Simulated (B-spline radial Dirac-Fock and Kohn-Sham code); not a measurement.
Neutral At, N3 (4p3/2) edge at 740.0 eV. Level of theory: the first Born approximation on oscillator strengths in a Dirac–Hartree–Slater potential with a Latter tail, continuum alone (no white lines or fine structure); calculated with a radial B-spline solver.

What should this plot look like? Energy-differential cross section of an inner-shell edge in electron energy loss, for the beam voltage and collection angle in the key.

The spectrum shows a delayed maximum about 10 eV above the edge: 3.0 b/eV just above threshold, 3.6 b/eV at most and 1.3 b/eV 300 eV higher, for 60 kV, 10 mrad. Integrated over the first 100 eV that is 301 b.

The computed plot:

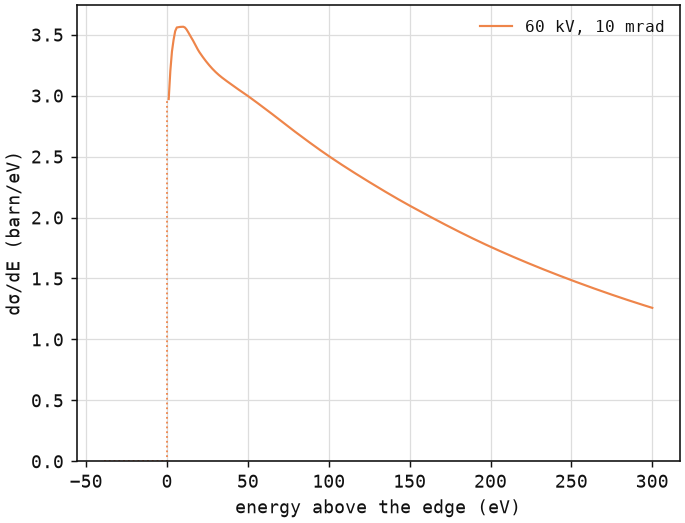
